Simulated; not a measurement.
# Vibrational modes of Y₂CF₂

A single layer of Y₂CF₂ with a hexagonal cell, 5.0 Å from its lowest to its highest nuclei, a = 3.504 Å in the plane. The arrows show how the atoms move in three of the vibrations at the zone centre; half a period later all arrows turn round. Modes computed with LDA by linear response (a plane-wave cutoff of 420 eV and 9 × 9 × 1 k-points).

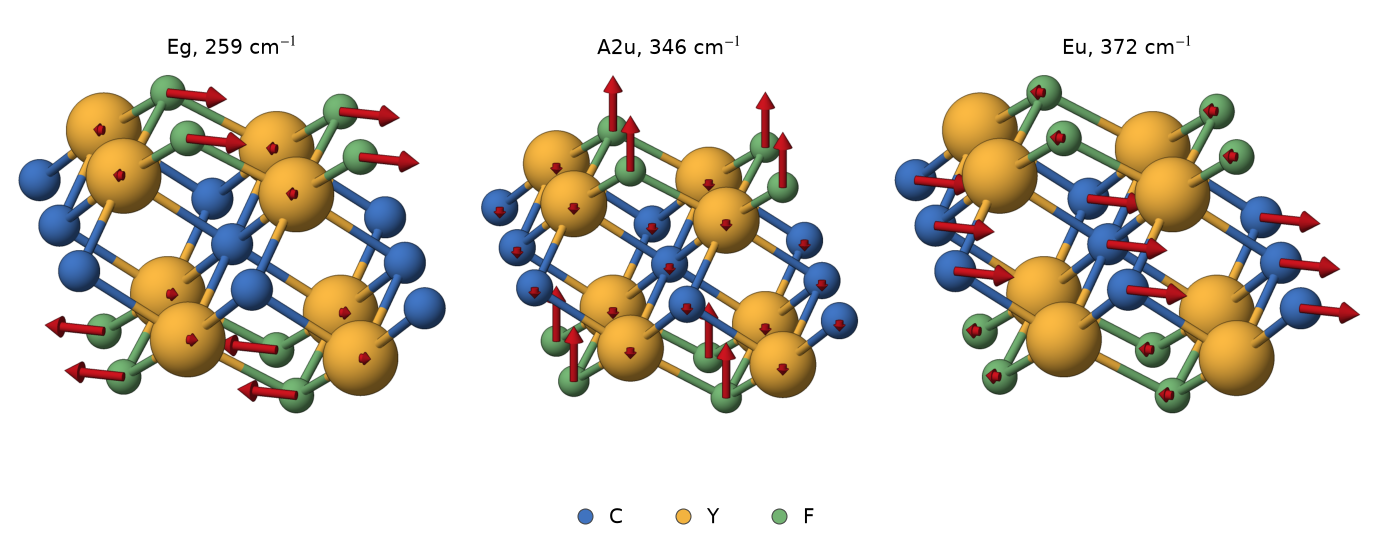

The Eg mode at 259 cm⁻¹ is twofold, so the motion can also point elsewhere; in it only Y and F atoms move. It absorbs no infrared light. The A2u mode at 346 cm⁻¹: F has 83 % of the kinetic energy. The Eu mode at 372 cm⁻¹ is twofold, so the motion can also point elsewhere; in it only C and F atoms move. It absorbs infrared light.

Cost of the run (DFPT phonons, LDA, Y2CF2, 5 atoms, k-mesh 9×9×1, cutoff 420 eV): 4 min of wall time on 2 threads of Arm Neoverse V1, shared host.
